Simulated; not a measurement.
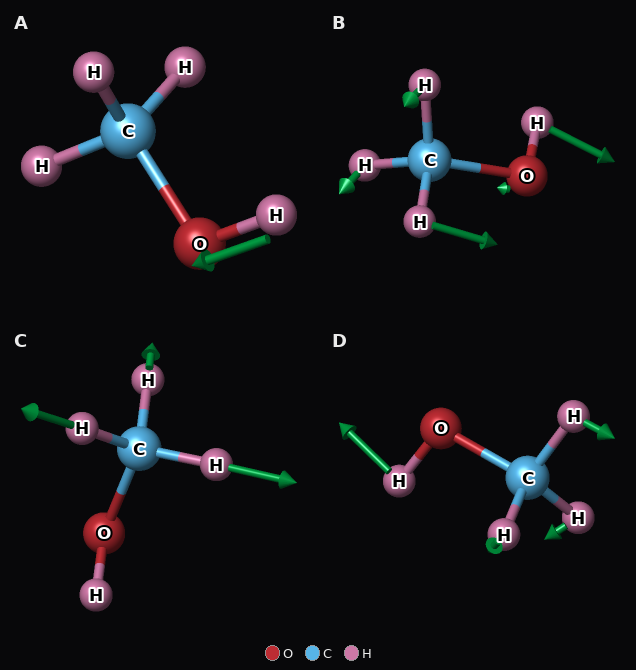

4 normal modes of one molecule or complex, as arrows. Harmonic vibrations computed with RKS PBE0-D4/def2-TZVP at a stationary point of the same level.

> Match the panels to the wavenumbers 1064 cm⁻¹, 1374 cm⁻¹, 3005 cm⁻¹, 3879 cm⁻¹.

A: 3879 cm⁻¹, O–H stretching
B: 1064 cm⁻¹
C: 3005 cm⁻¹, in-phase stretching of 2 C–H bonds
D: 1374 cm⁻¹, C–O–H bending

The PBE0-D4/def2-TZVP vibrational analysis behind this (6 atoms in its input) took 9.5 s of wall time on 4 threads of Arm Neoverse V1. The host was shared, so the time is rough. The program was a development build.
